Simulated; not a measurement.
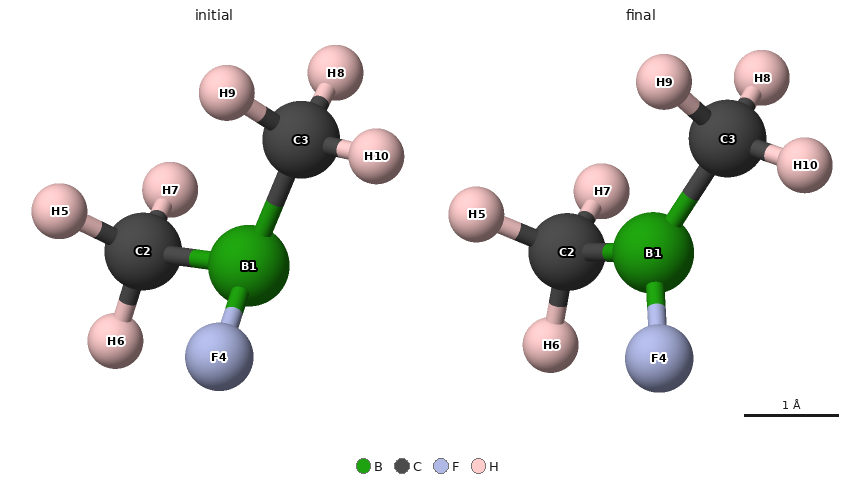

The structure of C2H6BF before (left) and after (right) a relaxation, at one scale.

The picture is a ball-and-stick view, seen from a free direction.

It is one of the separated products of a reaction.

Method: RKS PBE0-D4/def2-TZVP. Set-up: force threshold 0.005 eV/Å; at most 200 steps.

Summarise the run.

Answer. After 11 geometry steps the energy has fallen by 0.778 eV. The largest force component goes from 4.9 to 0.0019 eV/Å. The forces were under the threshold at step 7 (counted from 0), but the run went on from there. The atom that moves furthest after the best rigid fit is B1 (0.31 Å). Largest moves by element: B 0.31 Å, F 0.19 Å, H 0.18 Å, C 0.03 Å. Some distances before and after: B1–F4 1.411 → 1.338 Å, B1–C2 1.605 → 1.564 Å, C2–H6 1.097 → 1.092 Å, C2–H5 1.094 → 1.098 Å. Bond angles that change, for instance: C2–B1–C3 116.9° → 125.2°, C2–B1–F4 112.8° → 117.3°.

Cost: the PBE0-D4/def2-TZVP relaxation behind this (10 atoms in its input) needed 27 s of wall time on 8 threads (processor not recorded). The program was a development build.
